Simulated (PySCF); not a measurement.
C$_{4}$H$_{4}$F$_{3}$O$_{3}$ (SMILES F[C](F)O[C@]1(F)COCO1) (doublet)

The calculation's input:

```
{"job": {"kind": "epr", "basis": "pcH-1"}, "charge": 0, "multiplicity": 2}
F      2.979741     0.963840     0.365819
C      2.414319     0.226145    -0.590674
F      2.201429     0.991105    -1.668625
O      1.469495    -0.634296    -0.257013
C      0.311072    -0.190845     0.434448
F      0.679288     0.005009     1.738393
C     -0.814862    -1.240820     0.335831
O     -1.739425    -0.624131    -0.521592
C     -1.581107     0.744101    -0.327425
O     -0.196963     0.957190    -0.091270
H     -0.470856    -2.173092    -0.108040
H     -1.228079    -1.410763     1.338530
H     -2.149331     1.102102     0.548618
H     -1.875399     1.283982    -1.229121
```

Launched as:

```sh
OMP_NUM_THREADS=1 python probes_run.py task.json out
```

Geometry: GFN2-xTB.

Theory: UKS B3LYP, pcH-1 on C F H O, non-relativistic, mean-field spin-orbit, GIAO (PySCF 2.14.0, density-fitted response routines).

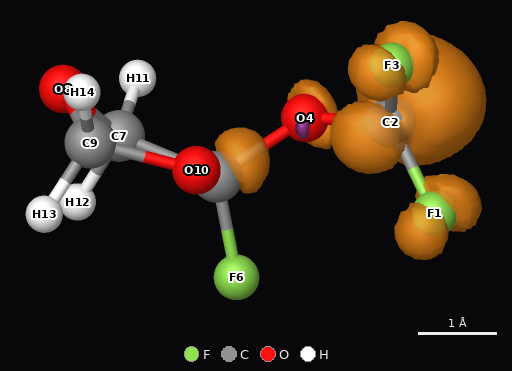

Figure 1. Isosurfaces of the spin density (α minus β) at +0.05 (orange) and −0.05 e/Å³ (purple), seen from one side.

Which atoms carry the spin?

The unpaired spin (1 electron) lies mostly on C2 (about 0.7), F3 (about 0.1), F1 (about 0.1) and O4 (about 0.1), in electrons by Hirshfeld's partition.

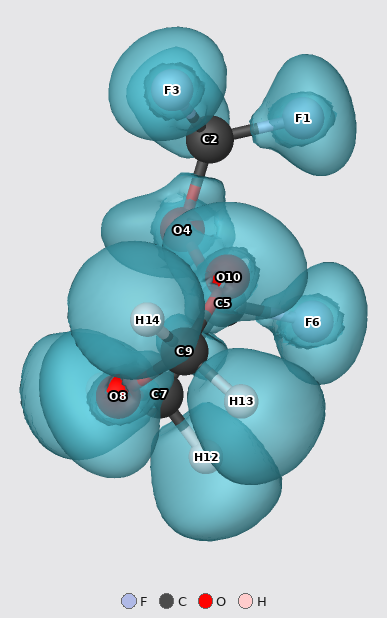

Figure 2. Isosurface of the ELF at 0.75 (cyan), seen at an oblique angle. Only the valence region is drawn (cores and ρ < 0.01 e/Å³ removed).

Where are the electrons localised?

At this value the surface marks out one region between bonded C–C atoms (shared pairs), four regions around hydrogen nuclei, three regions on F in which the atom's valence shell and bonds are merged, three regions on O in which the atom's valence shell and bonds are merged and one lobe on C, pointing away from the bonds (non-bonding electrons). Profiles from the grid: C–O (1.32 Å): the ELF peaks at about 0.90 between the atoms (a polar covalent bond). C–F (1.33 Å): the ELF peaks at about 0.85 between the atoms; a polar covalent bond.

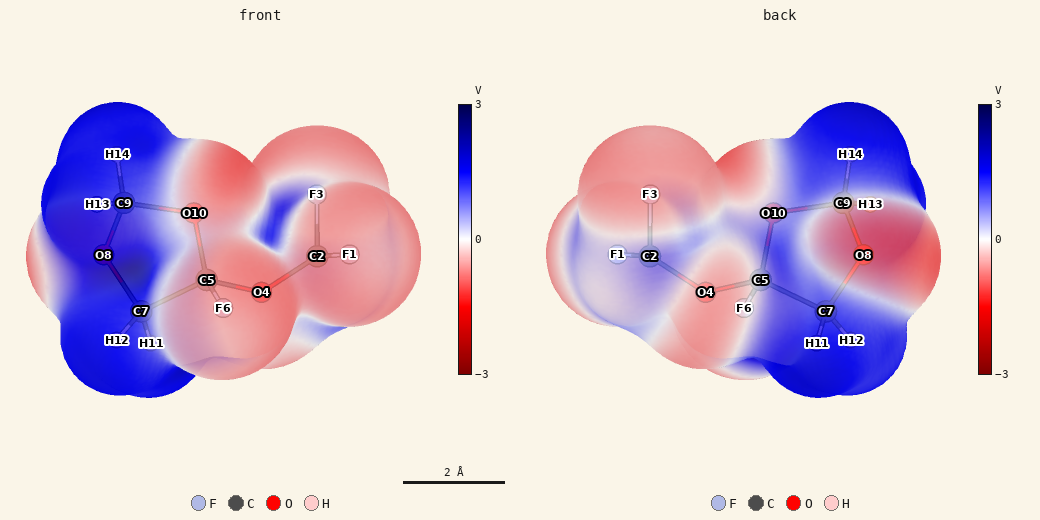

Figure 3. The electrostatic potential painted on the density surface at 0.004 e/bohr³, seen from the front and from behind; the colour scale runs from red (negative) to blue (positive).

Which sites attract a positive test charge, and which a negative one?

A positive charge is drawn to the negative regions and a negative charge to the positive ones. The most negative region (about −1.1 V) lies over O8, the most positive (about +2.1 V) over C5, C7 and C9. O8 is a likely acceptor of a hydrogen bond.

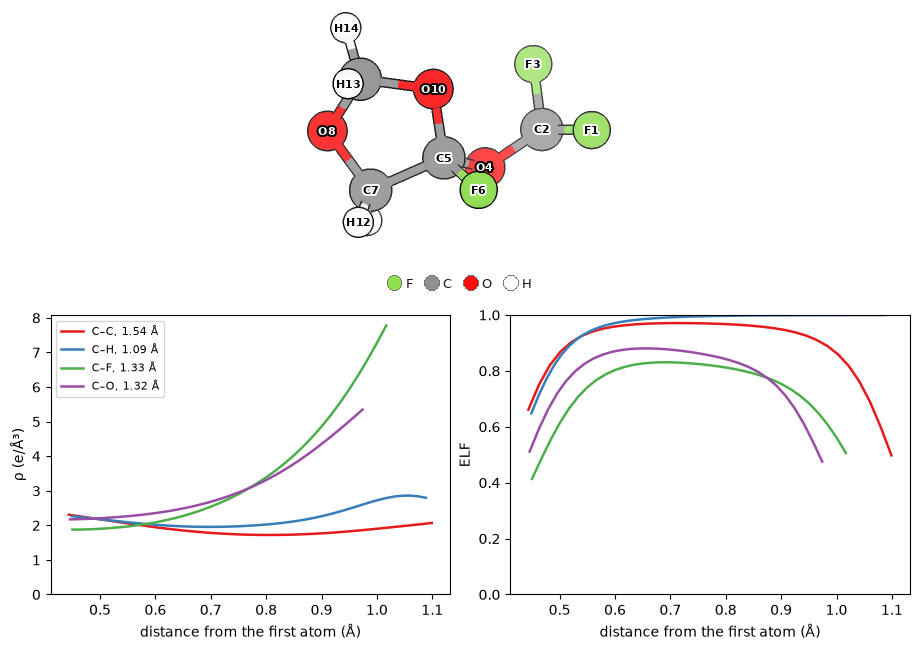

Figure 4. Electron density and electron localisation function along straight lines between neighbouring atoms. The curves leave out the atomic cores. The structure is drawn too.

What kind of bonding do the profiles show?

C–C (1.54 Å): the density is about 1.7 e/Å³ at the midpoint; the ELF peaks at about 1 between the atoms (a shared electron pair).
C–H (1.09 Å): the density is about 2.1 e/Å³ at the midpoint; the ELF climbs to about 1 towards the hydrogen, as it does in any bond to H (a covalent bond by its length).
C–F (1.33 Å): the density is about 2.4 e/Å³ at the midpoint; the ELF peaks at about 0.85 between the atoms (a polar covalent bond).
C–O (1.32 Å): the density is about 2.5 e/Å³ at the midpoint; the ELF peaks at about 0.90 between the atoms, as expected for a shared but strongly polarised pair.

Run time: the PySCF run behind this (14 atoms in its input) took 2.9 min of wall time on one thread of AMD EPYC, with a peak memory of 1 GiB. The host was shared with other jobs, which can slow a run.
